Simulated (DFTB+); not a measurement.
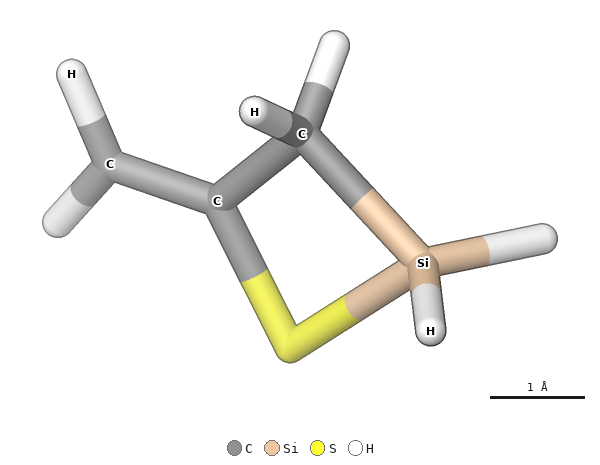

Fig. 1: The starting structure (stick view, seen at a tilt).

**Geometry relaxation, with input and output: C₃H₆SSi**

The run: geometry relaxation of C₃H₆SSi. Method and program: GFN2-xTB, R-SCC, dispersion built in (DFTB+ 25.1).

The geometry comes from this level: GFN2-xTB.

The program's output:
```
|  DFTB+ development version (commit: a23bfb2)

Reading input file 'dftb_in.hsd'
Parser version: 14

--------------------------------------------------------------------------------

Processed input in HSD format written to 'dftb_pin.hsd'

Starting initialization...
--------------------------------------------------------------------------------
OpenMP threads:              1
Chosen random seed:          10029541
Current stacksize:           unlimited
Mode:                        Geometry optimisation relaxation
Self consistent charges:     Yes
SCC-tolerance:                 0.100000E-04
Max. scc iterations:                    100
Shell resolved Hubbard:      Yes
Spin polarisation:           No
Nr. of up electrons:            14.000000
Nr. of down electrons:          14.000000
Periodic boundaries:         No
Electronic solver:           Relatively robust
Mixer:                       Broyden mixer
Mixing parameter:                  0.200000
Nr. of chrg. vec. in memory:            100
Max. SCC-cycles:                        100
Max. nr. of geometry steps:             100
tblite library version:      0.3.0
-> parametrization:          GFN2-xTB
-> repulsion:                Yes
-> dispersion:               Yes
-> halogen bonding:          No
-> electrostatics:           Yes
   -> isotropic:             Yes
   -> anisotropic:           Yes
   -> third-order:           Yes
Electronic temperature:              0.950045E-03 H      0.258520E-01 eV
Initial charges:             Set automatically (system chrg:   0.000E+00)
Included shells:             C:  s, p
                            Si:  s, p, d
                             S:  s, p, d
                             H:  s
Extra options:
                             Mulliken analysis
                             Force calculation
Force type                   original

--------------------------------------------------------------------------------

***  Geometry step: 0

 iSCC Total electronic   Diff electronic      SCC error
    1   -0.14414535E+02    0.00000000E+00    0.15070413E+01
    2   -0.14589525E+02   -0.14414535E+02    0.91322449E+00
    3   -0.14608321E+02   -0.17498968E+00    0.22621881E+00
    4   -0.14619478E+02   -0.18796394E-01    0.33227643E+00
    5   -0.14612454E+02   -0.11157245E-01    0.16819348E+00
    6   -0.14615328E+02    0.70238907E-02    0.45141386E-01
    7   -0.14615635E+02   -0.28734536E-02    0.24094600E-01
    8   -0.14615803E+02   -0.30747554E-03    0.63578721E-02
    9   -0.14616011E+02   -0.16803819E-03    0.36399649E-02
   10   -0.14616043E+02   -0.20820912E-03    0.33552804E-02
   11   -0.14616043E+02   -0.31878800E-04    0.18550251E-02
   12   -0.14616046E+02    0.23450811E-06    0.57267397E-03
   13   -0.14616045E+02   -0.24177320E-05    0.55905907E-03
   14   -0.14616040E+02    0.86999521E-06    0.21909330E-03
   15   -0.14616040E+02    0.46064270E-05    0.70716590E-04
   16   -0.14616041E+02    0.93214823E-08    0.27045177E-04
   17   -0.14616041E+02   -0.70420777E-06    0.63933138E-05

Total Energy:                      -14.4370529546 H         -392.8522 eV
Extrapolated to 0K:                -14.4370529546 H         -392.8522 eV
Total Mermin free energy:          -14.4370529546 H         -392.8522 eV
Force related energy:              -14.4370529546 H         -392.8522 eV

total energy  -1.4437053E+01 H       energy change -1.4437053E+01 H
gradient norm  2.9517822E-04 H/a0    max. gradient  1.2301645E-04 H/a0
step length    0.0000000E+00 a0      max. step      0.0000000E+00 a0

Geometry converged

--------------------------------------------------------------------------------
--------------------------------------------------------------------------------
SCC                                    +       0.01 ( 72.0%)       0.02 ( 76.2%)
--------------------------------------------------------------------------------
Missing                                +       0.00 ( 28.0%)       0.00 ( 23.8%)
Total                                  =       0.02 (100.0%)       0.02 (100.0%)
--------------------------------------------------------------------------------
```

File detailed.out:
```
Fermi distribution function

Geometry optimization step: 0

********************************************************************************
 iSCC Total electronic   Diff electronic      SCC error
   17   -0.14616041E+02   -0.70420777E-06    0.63933138E-05
********************************************************************************

 Total charge:     0.00000000

 Atomic gross charges (e)
 Atom           Charge
    1      -0.11173640
    2       0.04686185
    3      -0.15537042
    4       0.50067688
    5      -0.31849851
    6       0.04741066
    7       0.03889706
    8       0.03658493
    9       0.03659649
   10      -0.06074325
   11      -0.06067929

Nr. of electrons (up):     28.00000000
Atom populations (up)
 Atom       Population
    1       4.11173640
    2       3.95313815
    3       4.15537042
    4       3.49932312
    5       6.31849851
    6       0.95258934
    7       0.96110294
    8       0.96341507
    9       0.96340351
   10       1.06074325
   11       1.06067929

l-shell populations (up)
 Atom Sh.   l       Population
    1   1   0       1.07085157
    1   2   1       3.04088483
    2   1   0       1.10381529
    2   2   1       2.84932286
    3   1   0       1.06939726
    3   2   1       3.08597316
    4   1   0       1.40743067
    4   2   1       1.87813000
    4   3   2       0.21376245
    5   1   0       1.96346844
    5   2   1       4.33194699
    5   3   2       0.02308308
    6   1   0       0.95258934
    7   1   0       0.96110294
    8   1   0       0.96341507
    9   1   0       0.96340351
   10   1   0       1.06074325
   11   1   0       1.06067929

Orbital populations (up)
 Atom Sh.   l   m       Population  Label
    1   1   0   0       1.07085157  s
    1   2   1  -1       0.98076074  p_y
    1   2   1   0       1.00105670  p_z
    1   2   1   1       1.05906739  p_x
    2   1   0   0       1.10381529  s
    2   2   1  -1       0.96633893  p_y
    2   2   1   0       0.87319189  p_z
    2   2   1   1       1.00979205  p_x
    3   1   0   0       1.06939726  s
    3   2   1  -1       1.03507175  p_y
    3   2   1   0       1.02112469  p_z
    3   2   1   1       1.02977672  p_x
    4   1   0   0       1.40743067  s
    4   2   1  -1       0.54806699  p_y
    4   2   1   0       0.64767102  p_z
    4   2   1   1       0.68239199  p_x
    4   3   2  -2       0.03416539  d_xy
    4   3   2  -1       0.03384621  d_yz
    4   3   2   0       0.01826670  d_z2
    4   3   2   1       0.04056956  d_xz
    4   3   2   2       0.08691459  d_x2-y2
    5   1   0   0       1.96346844  s
    5   2   1  -1       1.37227122  p_y
    5   2   1   0       1.26423594  p_z
    5   2   1   1       1.69543983  p_x
    5   3   2  -2       0.00896996  d_xy
    5   3   2  -1       0.00813060  d_yz
    5   3   2   0       0.00328042  d_z2
    5   3   2   1       0.00354497  d_xz
    5   3   2   2      -0.00084287  d_x2-y2
    6   1   0   0       0.95258934  s
    7   1   0   0       0.96110294  s
    8   1   0   0       0.96341507  s
    9   1   0   0       0.96340351  s
   10   1   0   0       1.06074325  s
   11   1   0   0       1.06067929  s

Fermi level:                        -0.2940801949 H           -8.0023 eV
Band energy:                       -14.2994060401 H         -389.1066 eV
TS:                                  0.0000000000 H            0.0000 eV
Band free energy (E-TS):           -14.2994060401 H         -389.1066 eV
Extrapolated E(0K):                -14.2994060401 H         -389.1066 eV
Input / Output electrons (q):     28.0000000000     28.0000000000

Energy H0:                         -14.6477647843 H         -398.5860 eV
Energy SCC:                          0.0317239295 H            0.8633 eV
Total Electronic energy:           -14.6160408547 H         -397.7227 eV
Repulsive energy:                    0.1870974442 H            5.0912 eV
Total energy:                      -14.4370529546 H         -392.8522 eV
Extrapolated to 0:                 -14.4370529546 H         -392.8522 eV
Total Mermin free energy:          -14.4370529546 H         -392.8522 eV
Force related energy:              -14.4370529546 H         -392.8522 eV

Non-constrained calculation

SCC converged

Full geometry written in geo_end.{xyz|gen}

Total Forces
    1      0.000055880492      0.000045045661     -0.000008110336
    2     -0.000096128948     -0.000075160584     -0.000106022162
    3     -0.000029972478      0.000028202634      0.000071394910
    4      0.000097667135      0.000046114821      0.000010398456
    5      0.000065277179     -0.000007019772      0.000101122065
    6     -0.000008202283     -0.000023641518     -0.000005391691
    7     -0.000000747472     -0.000013492473      0.000013060240
    8      0.000006336086      0.000005766680     -0.000028495458
    9      0.000023950325      0.000012958364     -0.000057300263
   10     -0.000123016451      0.000016368139      0.000005893162
   11      0.000008956414     -0.000035141952      0.000003451078

Maximal derivative component:        0.123016E-03 au

Dipole moment:    0.10809930   -0.99067062   -0.84408379 au
Dipole moment:    0.27476103   -2.51803377   -2.14544717 Debye

Geometry converged
```

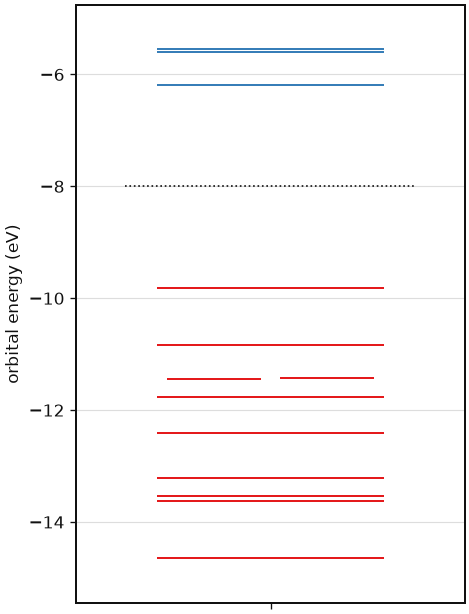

Fig. 2: Orbital energies near the frontier; the dotted line parts filled from empty levels, and levels within 0.02 eV of each other stand side by side. Highest filled −9.82 eV, lowest empty −6.19 eV, 3.63 eV apart.

This output came from the following input.

Input file (dftb_in.hsd):
```
Geometry = GenFormat {
  <<< "mol.gen"
}

Driver = GeometryOptimisation {
  Optimiser = FIRE {}
  MaxSteps = 100
  Convergence {
    GradElem = 0.001
  }
  AppendGeometries = Yes
}

Hamiltonian = xTB {
  Method = "GFN2-xTB"
}

Analysis {
  PrintForces = Yes
}

Options {
  WriteResultsTag = Yes
}

ParserOptions {
  ParserVersion = 14
}
```

File mol.gen:
```
11 C
C Si S H
   1  1     -0.721260      1.881720     -0.339400
   2  1     -0.223790      0.735520      0.082470
   3  1      0.000500     -0.541520     -0.685200
   4  2      0.715120     -1.506780      0.792750
   5  3      0.328430      0.400690      1.743970
   6  4     -0.830770      2.726840      0.316200
   7  4     -1.034120      2.005450     -1.363010
   8  4     -0.933150     -0.927330     -1.096720
   9  4      0.680020     -0.387270     -1.524320
  10  4      2.136740     -1.816920      0.738140
  11  4     -0.117710     -2.570400      1.335140
```

Launched with:
```bash
dftb+ > output.log
```

Summary:

- outcome: converged
- total energy: −14.437053 hartree
- basis functions: 36
- largest force: 0.008 eV/Å
- HOMO: −9.82 eV
- LUMO: −6.19 eV
- dipole moment: 3.32 D
- hardware: 1 thread of Intel Xeon @ 2.70GHz, 189 GiB of memory available, shared host
- peak memory: 0.07 GiB

Notes:

Settings chosen away from the usual ones: optimiser.

Cost: the DFTB+ run behind this (11 atoms in its input) took 0.06 s (wall time) on one thread of Intel Xeon at 2.7 GHz. The machine was shared with other jobs.
